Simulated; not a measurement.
The calculation's input:

```
crystal:
  periodic: [false, false, false]
  atoms:
    - {symbol: O, position_ang: [0.450753, -1.591326, 1.275354]}
    - {symbol: C, position_ang: [-0.001665, -0.507060, 1.021760]}
    - {symbol: C, position_ang: [0.025085, 0.092351, -0.290069]}
    - {symbol: C, position_ang: [0.021006, 0.635091, -1.358098]}
    - {symbol: F, position_ang: [0.027537, 1.188941, -2.493224]}
    - {symbol: H, position_ang: [-0.480515, 0.118102, 1.798076]}
basis:
  gaussian: {orbitals: def2-TZVPP}
hamiltonian: {xc: pbe0, dispersion: d4}
output: {orbitals: {seedname: orbitals}}
```

Command:

```sh
dft run in.yaml --threads 2 --pin off --events-out ev --progress --plain --max-ram 4352MiB
```

Geometry: PBE0-D4/def2-TZVP.

The calculation used RKS PBE0-D4/def2-TZVPP.

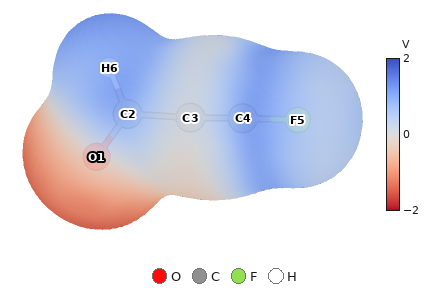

C₃HFO. The molecular electrostatic potential painted on the density surface at 0.002 e/bohr³, seen at a tilt; red is negative and blue positive.

Question: Describe the electrostatic potential map.

Answer: The most negative region (about −1.5 V) lies over O1, the most positive (about +1.2 V) over H6. O1 is a likely acceptor of a hydrogen bond.

Time and hardware: the PBE0-D4/def2-TZVPP single point behind this (6 atoms in its input) took 1 s (wall time) on 2 threads of Intel Xeon 6975P-C. The host was shared with other jobs. The program was a development build.
